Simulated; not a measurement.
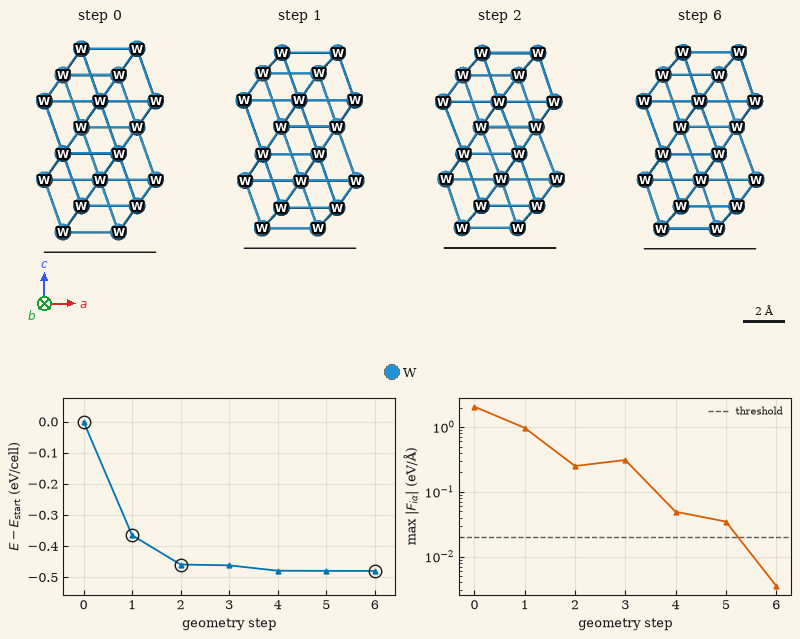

Frames of a relaxation of a slab of composition W (cut from the Im-3m phase), marked on the history of the run. The picture is a ball-and-stick view of the 2 × 2 repeat of the cell, outlined in the plane, without the vacuum, seen along the b axis.

The slab is the (2 1 1) face of W.

These are results of DFT PBE, scalar-relativistic, plane waves, PAW, not measurements.

The input:
```yaml
crystal:
  lattice:
    - [2.7570339087, 0.0, 0.0]
    - [0.0, 4.5022175199, 0.0]
    - [0.0, 0.0, 24.0977477397]
  atoms:
    - { symbol: W, position: [0.3333333333, 0.5, 0.3112324057] }
    - { symbol: W, position: [0.6666666667, 0.0, 0.365166004] }
    - { symbol: W, position: [0.0, 0.5, 0.4190996024] }
    - { symbol: W, position: [0.3333333333, 0.0, 0.4730332008] }
    - { symbol: W, position: [0.6666666667, 0.5, 0.5269667992] }
    - { symbol: W, position: [0.0, 0.0, 0.5809003976] }
    - { symbol: W, position: [0.3333333333, 0.5, 0.634833996] }
    - { symbol: W, position: [0.6666666667, 0.0, 0.6887675943] }
basis:
  ecutwfc: 420
kpoints:
  mp_grid: { grid: [12, 8, 1] }
hamiltonian:
  xc: pbe
scf:
  occupations: { method: gaussian, width: 0.1 }
output:
  forces: true
  eigenvalues: true
relax:
  adjacent_minimum: "off"
  f_tol: 0.02
  max_steps: 60
efield:
  axis: 3
  dipole_correction: true
  ramp_width: 0.04
```

Launched with:
```bash
dft run input.yaml --threads 4 --pin off --max-ram 9216MiB --backend cpu --events-out ev --progress --plain --runs-dir out
```

Describe the path.

Answer. The largest moves relative to the structure's centre, 0.19 Å, are those of W1 and W8. W8 goes at 25° to the normal (−c side). The cell stays as it was. Some distances before and after: W1–W3 2.757 → 2.554 Å, W1–W2 3.184 → 3.075 Å, W1–W3 (another image) 3.184 → 3.112 Å, W1–W2 (another image) 2.757 → 2.691 Å. Bond angles that change, for instance: W2–W1–W2 109.5° → 113.6°, W2–W1–W3 70.5° → 74.1°. Over 6 geometry steps the energy falls by 0.480 eV per cell of the calculation. Largest force component: 2.1 eV/Å at the start, 0.0035 eV/Å at the end. The run took 2.3 min on 4 threads of Arm Neoverse V1, with other jobs on the host, peak memory 1.1 GiB. From step 0 to 1: W atoms move most (0.19 Å), energy −0.365 eV per cell of the calculation. From step 1 to 2: W atoms move most (0.09 Å), energy −94.1 meV per cell of the calculation. From step 2 to 6: W atoms move most (0.05 Å), energy −20.6 meV per cell of the calculation.
